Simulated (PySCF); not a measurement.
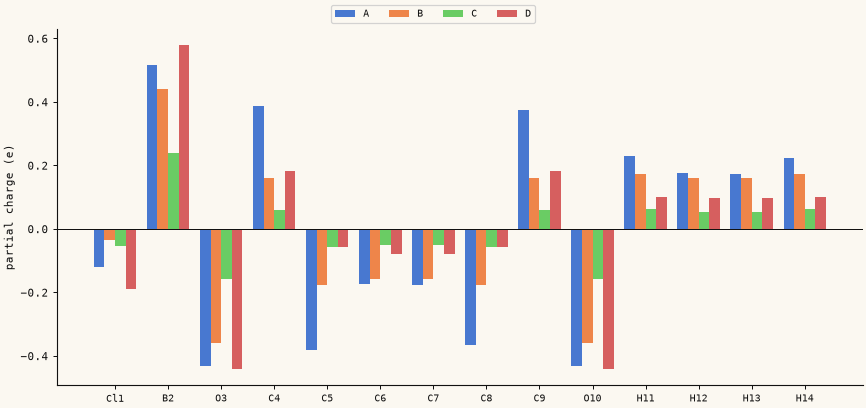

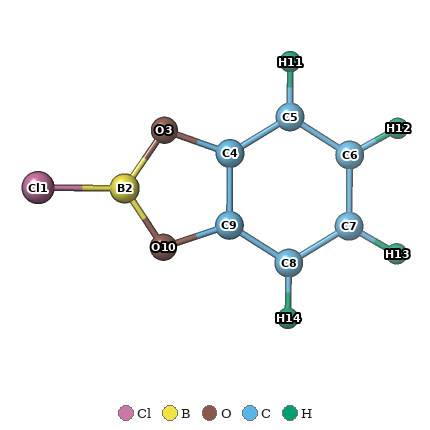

Atomic charges of C₆H₄BClO₂, SMILES ClB1Oc2ccccc2O1 by 4 schemes, PBE0/pcSseg-1, PySCF, at a GFN2-xTB geometry (no frequency check).

### The schemes are ESP fit, Hirshfeld, IAO and Mulliken. Which series is which?

A: ESP fit (B2 0.52 e); B: IAO (B2 0.44 e); C: Hirshfeld (B2 0.24 e); D: Mulliken (B2 0.58 e).

Known limits of this run: the tight-binding geometry is rougher than a DFT one and adds to the error.

Run time: the PBE0/pcSseg-1 NMR shielding run behind this (14 atoms in its input) took 25 s of wall time on one thread of Arm Neoverse V2, with a peak memory of 0.85 GiB. The host was shared, so the time is rough.
